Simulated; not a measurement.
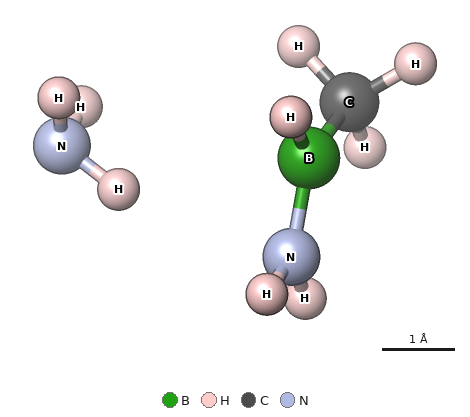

Figure 1. The structure as given in the input (ball-and-stick view, seen at a tilt). Bond lengths as drawn: B–C 1.58 Å, B–H 1.20 Å, B–N 1.40 Å, C–H 1.10 Å and H–N 1.01 to 1.02 Å.

Nudged elastic band, with input and output: CH9BN2

System: CH9BN2.
Method: RKS B3LYP/6-31G*.

It belongs to a series of runs on one base structure; here: band between the two ends.

Input:
```yaml
crystal:
  periodic: [false, false, false]
  atoms:
    - { symbol: B, position_ang: [-0.023568, -0.512931, -0.272037] }
    - { symbol: H, position_ang: [-0.076732, -1.072684, 0.789557] }
    - { symbol: C, position_ang: [1.361027, -0.182203, -0.952785] }
    - { symbol: H, position_ang: [1.957104, -1.096587, -1.079932] }
    - { symbol: H, position_ang: [1.280804, 0.304991, -1.933422] }
    - { symbol: H, position_ang: [1.959452, 0.471965, -0.302694] }
    - { symbol: "N", position_ang: [-1.245038, -0.164672, -0.864076] }
    - { symbol: H, position_ang: [-2.143338, -0.384594, -0.455928] }
    - { symbol: H, position_ang: [-1.315751, 0.291855, -1.765151] }
    - { symbol: "N", position_ang: [-0.466013, 2.593576, 1.407458] }
    - { symbol: H, position_ang: [-0.850255, 1.93743, 0.726721] }
    - { symbol: H, position_ang: [0.440057, 2.880849, 1.038448] }
    - { symbol: H, position_ang: [-0.262648, 2.041006, 2.240443] }
basis:
  gaussian: { orbitals: "6-31G*" }
hamiltonian:
  xc: b3lyp
neb:
  order_check: false
  images: 4
  f_tol: 0.03
  max_iterations: 60
  climbing: false
  final_atoms:
    - { symbol: B, position_ang: [-0.10212809, 0.60673016, -0.64231744] }
    - { symbol: H, position_ang: [-0.15574945, 0.45479326, 3.58109733] }
    - { symbol: C, position_ang: [1.33368073, 0.0815046, -1.08932004] }
    - { symbol: H, position_ang: [1.36121321, -1.01160561, -1.18626949] }
    - { symbol: H, position_ang: [1.61150046, 0.4906082, -2.07085326] }
    - { symbol: H, position_ang: [2.12765803, 0.36527427, -0.38776991] }
    - { symbol: "N", position_ang: [-1.27278816, 0.02393156, -1.20079192] }
    - { symbol: H, position_ang: [-1.2344029, -0.75072893, -1.8449948] }
    - { symbol: H, position_ang: [-2.21534329, 0.30701898, -0.97369146] }
    - { symbol: "N", position_ang: [-0.20618354, 1.66796966, 0.30388543] }
    - { symbol: H, position_ang: [-1.07554586, 2.1082257, 0.57099363] }
    - { symbol: H, position_ang: [0.60683916, 2.14512886, 0.66207403] }
    - { symbol: H, position_ang: [-0.16364929, 0.6191503, 2.85455988] }
  initial_path:
    images:
      - { positions_ang: [[-0.023568, -0.512931, -0.272037], [-0.076732, -1.072684, 0.789557], [1.361027, -0.182203, -0.952785], [1.957104, -1.096587, -1.079932], [1.280804, 0.304991, -1.933422], [1.959452, 0.471965, -0.302694], [-1.245038, -0.164672, -0.864076], [-2.143338, -0.384594, -0.455928], [-1.315751, 0.291855, -1.765151], [-0.466013, 2.593576, 1.407458], [-0.850255, 1.93743, 0.726721], [0.440057, 2.880849, 1.038448], [-0.262648, 2.041006, 2.240443]] }
      - { positions_ang: [[-0.01413454, -0.30746884, -0.16179679], [-0.04451485, -0.63943518, 1.09114549], [1.3700721, -0.11131696, -0.89160248], [1.85919539, -1.0789118, -1.03365356], [1.26646953, 0.38175562, -1.87208326], [2.03764966, 0.49776464, -0.26694893], [-1.28469882, -0.10021062, -0.82569148], [-2.09129273, -0.55833986, -0.53864482], [-1.42723402, 0.49872099, -1.61958564], [-0.37126234, 2.25405762, 1.07505106], [-0.97413528, 2.05506786, 0.60965706], [0.4921828, 2.63146479, 1.04196792], [-0.20319588, 1.58485273, 1.96878744]] }
      - { positions_ang: [[-0.00470108, -0.10200668, -0.05155658], [-0.0122977, -0.20618636, 1.39273397], [1.3791172, -0.04043092, -0.83041997], [1.76128678, -1.0612366, -0.98737512], [1.25213505, 0.45852024, -1.81074451], [2.11584732, 0.52356428, -0.23120387], [-1.32435965, -0.03574923, -0.78730696], [-2.03924747, -0.73208572, -0.62136165], [-1.53871704, 0.70558697, -1.47402027], [-0.27651169, 1.91453924, 0.74264412], [-1.09801556, 2.17270573, 0.49259312], [0.5443086, 2.38208059, 1.04548784], [-0.14374377, 1.12869946, 1.69713188]] }
      - { positions_ang: [[-0.0204131, 0.12192555, -0.12561267], [-0.02810119, 0.09930909, 1.95104204], [1.37364794, 0.0123106, -0.85772697], [1.64210862, -1.04424032, -1.00864262], [1.31827435, 0.49564368, -1.83823077], [2.14948853, 0.50222613, -0.24821905], [-1.32990968, 0.00197148, -0.85465015], [-1.85746045, -0.8053127, -0.89917501], [-1.7186355, 0.70861977, -1.31572837], [-0.2245458, 1.72941797, 0.5219296], [-1.14307373, 2.20686487, 0.46144764], [0.57766503, 2.23493656, 0.97021305], [-0.12394403, 0.84432832, 1.81995526]] }
      - { positions_ang: [[-0.0612706, 0.36432785, -0.38396505], [-0.09192532, 0.27705117, 2.76606969], [1.35366434, 0.0469076, -0.9735235], [1.50166091, -1.02792296, -1.09745605], [1.46488741, 0.49312594, -1.95454201], [2.13857328, 0.4337502, -0.31799448], [-1.30134892, 0.01295152, -1.02772103], [-1.54593167, -0.77802082, -1.3720849], [-1.9669894, 0.50781938, -1.14470991], [-0.21536467, 1.69869381, 0.41290751], [-1.1093098, 2.15754528, 0.51622064], [0.5922521, 2.19003271, 0.81614354], [-0.14379666, 0.73173931, 2.33725757]] }
      - { positions_ang: [[-0.10212809, 0.60673016, -0.64231744], [-0.15574945, 0.45479326, 3.58109733], [1.33368073, 0.0815046, -1.08932004], [1.36121321, -1.01160561, -1.18626949], [1.61150046, 0.4906082, -2.07085326], [2.12765803, 0.36527427, -0.38776991], [-1.27278816, 0.02393156, -1.20079192], [-1.2344029, -0.75072893, -1.8449948], [-2.21534329, 0.30701898, -0.97369146], [-0.20618354, 1.66796966, 0.30388543], [-1.07554586, 2.1082257, 0.57099363], [0.60683916, 2.14512886, 0.66207403], [-0.16364929, 0.6191503, 2.85455988]] }
```

Hardware: 1 thread of Intel Xeon (Granite Rapids), 32 GiB of memory available, shared host.

Launch command:
```bash
dft run input.yaml --threads 1 --pin off --max-ram 2048MiB --backend cpu --events-out ev --progress --plain --runs-dir out
```

Output:
```
Engine: dft, x86_64-unknown-linux-gnu
Functional definition: B3LYP
  parameter a0 = 0.2
  parameter ax = 0.72
  parameter ac = 0.81
  exchange = (1 - a0 - ax)*slater_x + ax*b88_x + a0*exact_x
  correlation = (1 - ac)*vwn_rpa_c + ac*lyp_c
953 factors; integrals over basis functions are off by at most 3.8e-4 eV
mean field evaluation 1: about -4829.1683 eV, gradient 7.8e1 eV
mean field evaluation 2: about -4820.1533 eV, gradient 9.8e1 eV
mean field evaluation 4: about -4841.4141 eV, gradient 4.0e0 eV
mean field evaluation 8: about -4841.4559 eV, gradient 3.6e-2 eV
mean field -4841.45592053 eV, -177.9202234227 hartree, gradient 3.6e-5 eV, S^2 0.000000; 0 other end points of the search recorded, 0 dependent functions left out
the calculation of the forces begins
reference -4841.45614401 eV, -177.9202316355 hartree; 17, 17 occupied and 61, 61 virtual orbitals, 953 factors
953 factors; integrals over basis functions are off by at most 9.2e-4 eV
mean field evaluation 16: about -4822.0857 eV, gradient 9.5e1 eV
mean field -4842.04776325 eV, -177.9419732414 hartree, gradient 3.9e-5 eV, S^2 0.000000; 0 other end points of the search recorded, 0 dependent functions left out
[... from here on the field's lines of each further geometry are left out, up to the last ...]
NEB iter   1: max|band force component| = 1.791e1 eV/Å  barrier→ = 4.0500 eV  barrier← = 4.6418 eV  Δτ_max = 0.2000 Å  (145 SCF iters)
NEB iter   2: max|band force component| = 5.116e0 eV/Å  barrier→ = 1.8281 eV  barrier← = 2.4199 eV  Δτ_max = 0.2000 Å  (110 SCF iters)
NEB iter   3: max|band force component| = 3.526e0 eV/Å  barrier→ = 1.1734 eV  barrier← = 1.7652 eV  Δτ_max = 0.1940 Å  (109 SCF iters)
NEB iter   4: max|band force component| = 1.969e0 eV/Å  barrier→ = 0.9601 eV  barrier← = 1.5519 eV  Δτ_max = 0.1982 Å  (104 SCF iters)
NEB iter   5: max|band force component| = 8.535e-1 eV/Å  barrier→ = 0.6874 eV  barrier← = 1.2793 eV  Δτ_max = 0.1910 Å  (104 SCF iters)
NEB iter   6: max|band force component| = 1.365e0 eV/Å  barrier→ = 0.5417 eV  barrier← = 1.1335 eV  Δτ_max = 0.0687 Å  (100 SCF iters)
NEB iter   7: max|band force component| = 3.484e-1 eV/Å  barrier→ = 0.4321 eV  barrier← = 1.0239 eV  Δτ_max = 0.0511 Å  (95 SCF iters)
NEB iter   8: max|band force component| = 1.280e-1 eV/Å  barrier→ = 0.4181 eV  barrier← = 1.0099 eV  Δτ_max = 0.0400 Å  (94 SCF iters)
NEB iter   9: max|band force component| = 8.078e-2 eV/Å  barrier→ = 0.4198 eV  barrier← = 1.0116 eV  Δτ_max = 0.0268 Å  (93 SCF iters)
NEB iter  10: max|band force component| = 5.722e-2 eV/Å  barrier→ = 0.4183 eV  barrier← = 1.0101 eV  Δτ_max = 0.0365 Å  (93 SCF iters)
NEB iter  11: max|band force component| = 4.375e-2 eV/Å  barrier→ = 0.4185 eV  barrier← = 1.0103 eV  Δτ_max = 0.0112 Å  (89 SCF iters)
NEB iter  12: max|band force component| = 4.238e-2 eV/Å  barrier→ = 0.4178 eV  barrier← = 1.0096 eV  Δτ_max = 0.0098 Å  (80 SCF iters)
the calculation of the forces begins
reference -4842.02558913 eV, -177.9411583575 hartree; 17, 17 occupied and 61, 61 virtual orbitals, 953 factors
953 factors; integrals over basis functions are off by at most 7.7e-4 eV
mean field evaluation 416: about -4841.0321 eV, gradient 6.9e-2 eV
mean field -4841.04024564 eV, -177.9049476522 hartree, gradient 1.4e-5 eV, S^2 0.000000; 1 other end points of the search recorded, 0 dependent functions left out
the calculation of the forces begins
reference -4841.04045472 eV, -177.9049553359 hartree; 17, 17 occupied and 61, 61 virtual orbitals, 953 factors
NEB iter  13: max|band force component| = 1.829e-2 eV/Å  barrier→ = 0.4157 eV  barrier← = 1.0075 eV  Δτ_max = 0.0000 Å  (182 SCF iters)
```

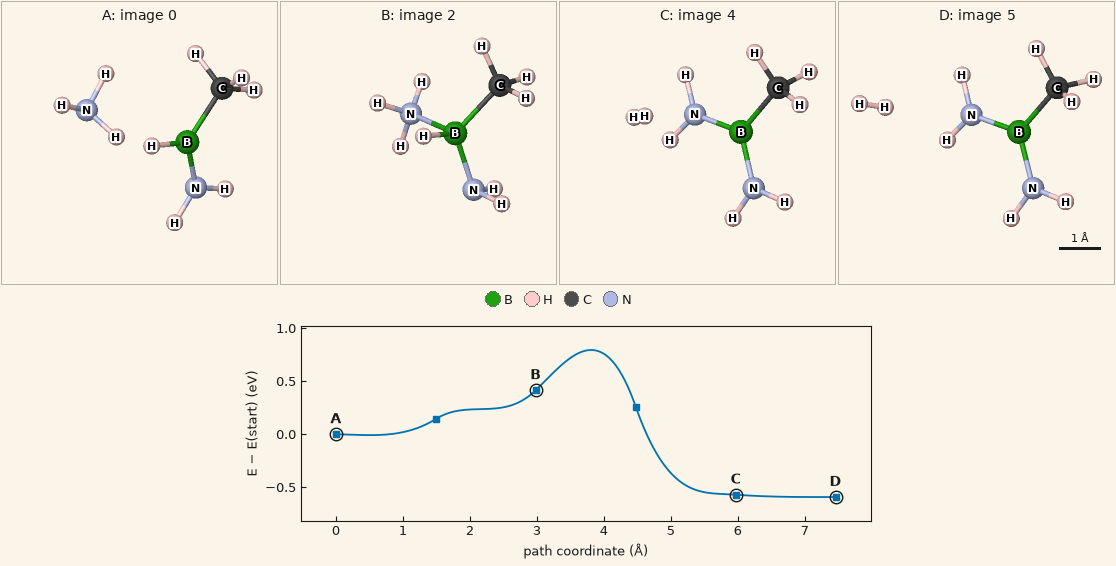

Figure 2. Images of the last band (counted from 0; ball-and-stick, seen at a tilt) above the energy along the path; the line is a cubic interpolation that uses the forces. The highest image is number 2, 0.416 eV above the start and 1.008 eV above the end; the end lies 0.592 eV below the start. The path is 7.46 Å long. The band converged in 13 iterations.

```
Total energy: -4841.04045472 eV, -177.9049553359 hartree
Atom 0 at    -0.111845     0.179739     0.129060 Å, force     0.005041    -0.270194     0.108894 eV/Å
Atom 1 at    -0.078870    -0.465751     1.178484 Å, force    -0.051082    -0.207008    -0.293901 eV/Å
Atom 2 at     1.270483     0.025556    -0.698970 Å, force     0.011163    -0.007735     0.000542 eV/Å
Atom 3 at     1.319642    -1.014370    -1.052851 Å, force     0.080358     0.016617    -0.042353 eV/Å
Atom 4 at     1.367367     0.660366    -1.595889 Å, force    -0.065559     0.036675     0.018159 eV/Å
Atom 5 at     2.176132     0.176565    -0.090349 Å, force     0.006521     0.018021    -0.012073 eV/Å
Atom 6 at    -1.450358     0.015030    -0.583215 Å, force     0.012030    -0.012313    -0.017166 eV/Å
Atom 7 at    -1.458841    -0.907269    -1.026659 Å, force    -0.195754     0.084921     0.149141 eV/Å
Atom 8 at    -1.565505     0.668109    -1.362398 Å, force     0.196385    -0.060709    -0.140081 eV/Å
Atom 9 at    -0.189373     1.724157     0.781828 Å, force    -0.001643     0.098582     0.274164 eV/Å
Atom 10 at    -1.151023     2.068543     0.739170 Å, force     0.009616    -0.066551     0.015493 eV/Å
Atom 11 at     0.444921     2.426147     0.398634 Å, force    -0.021572    -0.032543    -0.018469 eV/Å
Atom 12 at     0.042374     1.551179     1.759757 Å, force     0.014495     0.402238    -0.042350 eV/Å
Dipole moment:     0.078471     0.907051     0.192367 e Å
this run last wrote the band of iteration 13 to [file]
```

The last band as extended XYZ (Å, eV, eV/Å):
```
13
Properties=species:S:1:pos:R:3:forces:R:3 image=0 energy=-4841.45592
B    -0.0236   -0.5129   -0.2720   -0.0111   0.0103  -0.0041
H    -0.0767   -1.0727    0.7896   -0.0024  -0.0013  -0.0026
C     1.3610   -0.1822   -0.9528    0.0089  -0.0011  -0.0054
H     1.9571   -1.0966   -1.0799   -0.0039   0.0071   0.0001
H     1.2808    0.3050   -1.9334   -0.0023  -0.0033   0.0084
H     1.9595    0.4720   -0.3027   -0.0041  -0.0060  -0.0037
N    -1.2450   -0.1647   -0.8641    0.0207  -0.0024   0.0040
H    -2.1433   -0.3846   -0.4559   -0.0041  -0.0002   0.0001
H    -1.3158    0.2919   -1.7652   -0.0008  -0.0030   0.0045
N    -0.4660    2.5936    1.4075    0.0020  -0.0267   0.0023
H    -0.8503    1.9374    0.7267    0.0169   0.0198   0.0211
H     0.4401    2.8808    1.0384   -0.0106  -0.0041  -0.0024
H    -0.2626    2.0410    2.2404   -0.0093   0.0108  -0.0222
13
Properties=species:S:1:pos:R:3:forces:R:3 image=1 energy=-4841.31165
B    -0.0708   -0.2563   -0.0762    0.0077  -0.1593  -0.0827
H    -0.1436   -0.7585    1.0132   -0.0269  -0.1069  -0.0532
C     1.3305    0.0266   -0.7408    0.0156  -0.0087  -0.0204
H     1.6322   -0.9475   -1.1581    0.1154   0.0194  -0.0364
H     1.3212    0.7344   -1.5798   -0.0162   0.0183   0.0055
H     2.1231    0.3147   -0.0424   -0.0220   0.0456   0.0209
N    -1.2689   -0.1156   -0.7958    0.0775  -0.0444  -0.0745
H    -2.1186   -0.5848   -0.5305   -0.2547   0.1203   0.1968
H    -1.3322    0.3304   -1.7009    0.0824  -0.1257  -0.1261
N    -0.2546    2.3430    1.1899   -0.0203   0.2432   0.1552
H    -1.1005    2.0110    0.7331    0.0268  -0.0163  -0.0103
H     0.4510    2.4215    0.4607    0.0047  -0.0044   0.0138
H     0.0464    1.5890    1.8041    0.0100   0.0191   0.0112
13
Properties=species:S:1:pos:R:3:forces:R:3 image=2 energy=-4841.04025
B    -0.1118    0.1797    0.1291    0.0050  -0.2702   0.1089
H    -0.0789   -0.4658    1.1785   -0.0511  -0.2070  -0.2939
C     1.2705    0.0256   -0.6990    0.0112  -0.0077   0.0005
H     1.3196   -1.0144   -1.0529    0.0804   0.0166  -0.0424
H     1.3674    0.6604   -1.5959   -0.0656   0.0367   0.0182
H     2.1761    0.1766   -0.0903    0.0065   0.0180  -0.0121
N    -1.4504    0.0150   -0.5832    0.0120  -0.0123  -0.0172
H    -1.4588   -0.9073   -1.0267   -0.1958   0.0849   0.1491
H    -1.5655    0.6681   -1.3624    0.1964  -0.0607  -0.1401
N    -0.1894    1.7242    0.7818   -0.0016   0.0986   0.2742
H    -1.1510    2.0685    0.7392    0.0096  -0.0666   0.0155
H     0.4449    2.4261    0.3986   -0.0216  -0.0325  -0.0185
H     0.0424    1.5512    1.7598    0.0145   0.4022  -0.0423
13
Properties=species:S:1:pos:R:3:forces:R:3 image=3 energy=-4841.19412
B    -0.1238    0.5884   -0.2720   -0.0020   0.5776  -0.5671
H    -0.0114   -0.1361    1.8119    0.1197   0.4641   0.9078
C     1.2810    0.0080   -0.7112    0.0236   0.0073  -0.0310
H     1.2712   -1.0497   -0.9980   -0.0426  -0.0177   0.0619
H     1.4964    0.5747   -1.6309    0.1844  -0.0854  -0.0531
H     2.1252    0.1727   -0.0323   -0.0674   0.0369   0.0778
N    -1.3800   -0.0085   -0.6491    0.1023  -0.0651  -0.0955
H    -1.3843   -0.9209   -1.0844    0.1351  -0.0470  -0.0926
H    -1.9074    0.6431   -1.2165   -0.4985  -0.0471   0.2102
N    -0.2307    1.8948    0.2971   -0.0796   0.2368  -0.6895
H    -1.1087    2.2123    0.6821    0.0303   0.1750  -0.0688
H     0.5507    2.5040    0.4633    0.1174   0.1176   0.1067
H     0.0368    0.6253    1.9166   -0.0226  -1.3529   0.2332
13
Properties=species:S:1:pos:R:3:forces:R:3 image=4 energy=-4842.02537
B    -0.1301    0.6967   -0.5475   -0.0005   0.0081  -0.0091
H     0.0288   -0.1304    2.8481    0.0029  -0.0013   0.0452
C     1.2986    0.0701   -0.8657    0.0025   0.0030  -0.0085
H     1.2612   -1.0178   -1.0023   -0.0015   0.0006  -0.0014
H     1.7079    0.4931   -1.7936    0.0089  -0.0038  -0.0063
H     2.0317    0.2734   -0.0750   -0.0046   0.0034  -0.0024
N    -1.3104    0.0295   -0.9731   -0.0037  -0.0003  -0.0167
H    -1.2869   -0.8671   -1.4332    0.0062   0.0052  -0.0162
H    -2.2456    0.3885   -0.8457   -0.0129  -0.0086   0.0170
N    -0.2180    1.9362    0.1511    0.0005   0.0004  -0.0080
H    -1.0844    2.4084    0.3674    0.0023   0.0090  -0.0121
H     0.5989    2.4518    0.4402    0.0028  -0.0034   0.0010
H    -0.0365    0.3755    2.3059   -0.0028  -0.0122   0.0175
13
Properties=species:S:1:pos:R:3:forces:R:3 image=5 energy=-4842.04776
B    -0.1021    0.6067   -0.6423    0.0023  -0.0015  -0.0010
H    -0.1557    0.4548    3.5811    0.0008   0.0010  -0.0064
C     1.3337    0.0815   -1.0893    0.0009  -0.0040  -0.0030
H     1.3612   -1.0116   -1.1863   -0.0004   0.0055  -0.0004
H     1.6115    0.4906   -2.0709   -0.0007  -0.0002   0.0046
H     2.1277    0.3653   -0.3878   -0.0019  -0.0009  -0.0012
N    -1.2728    0.0239   -1.2008   -0.0049   0.0002   0.0015
H    -1.2344   -0.7507   -1.8450    0.0027  -0.0001   0.0003
H    -2.2153    0.3070   -0.9737    0.0017   0.0001   0.0002
N    -0.2062    1.6680    0.3039    0.0013  -0.0043  -0.0052
H    -1.0755    2.1082    0.5710    0.0039   0.0020   0.0024
H     0.6068    2.1451    0.6621   -0.0040   0.0029   0.0019
H    -0.1636    0.6191    2.8546   -0.0016  -0.0008   0.0065
```

Results in brief:

```tsv
quantity	value
outcome	converged
highest image above the start	0.416 eV
highest image above the end	1.008 eV
wall time	100 s
peak memory	0.17 GiB
```

Remarks:

Whether the highest image is a saddle point, and of what order, was not checked.
